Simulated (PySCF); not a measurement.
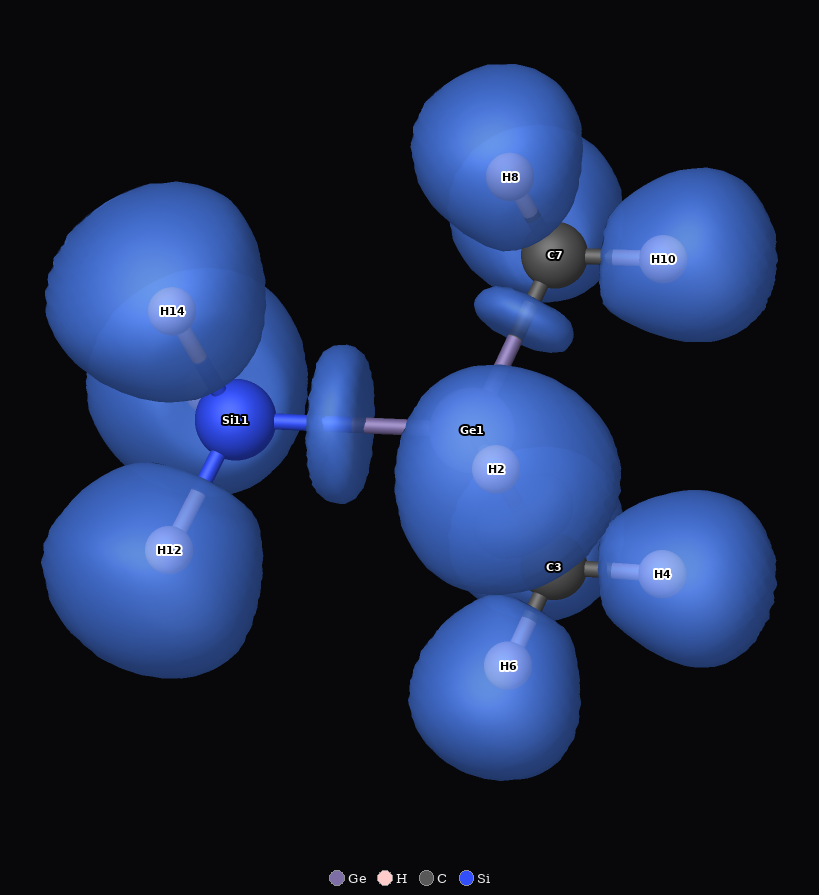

Figure. C$_{2}$H$_{10}$GeSi (GeHMe2(SiH3)). Isosurface of the electron localisation function at 0.8 (blue), seen at an oblique angle. Only the valence region is drawn (cores and ρ < 0.01 e/Å³ removed).

Geometry: PBE0-D3(BJ)/def2-SVP.

Method: CAM-B3LYP/def2-SVPD, SCF density, gas phase (PySCF 2.14.0).

```xyz
14

Ge    0.0763    0.1218    0.5689
H     0.0946    0.1235    2.1165
C     1.9219    0.1120   -0.0904
H     2.4648    0.9929    0.2833
H     1.9327    0.1358   -1.1900
H     2.4523   -0.7913    0.2440
C    -0.8420    1.7334   -0.0647
H    -1.8816    1.7591    0.2922
H    -0.8503    1.7569   -1.1641
H    -0.3257    2.6340    0.2998
Si   -1.0739   -1.8304   -0.1826
H    -0.4395   -3.0734    0.3592
H    -1.0420   -1.9083   -1.6784
H    -2.5072   -1.8099    0.2494
```

Q: Describe the localisation domains.

A: At this value the surface marks out one region between bonded Ge–Si atoms (shared pairs), ten regions around hydrogen nuclei and two lobes of the valence shell of C pointing towards Ge (polar bonds).

Values along some short contacts:
C–Ge (1.96 Å): the ELF peaks at about 0.95 in the valence shell of C, 0.7 Å from its nucleus, and is about 0.70 at the midpoint. Si–Ge (2.39 Å): the ELF peaks at about 0.95 between the atoms; a covalent bond.

Run time: the TDDFT CAM-B3LYP/def2-SVPD run behind this (14 atoms in its input) took 3.7 min of wall time on one thread of Intel Xeon at 2.5 GHz, with a peak memory of 1 GiB. The host was shared with other jobs, which can slow a run.
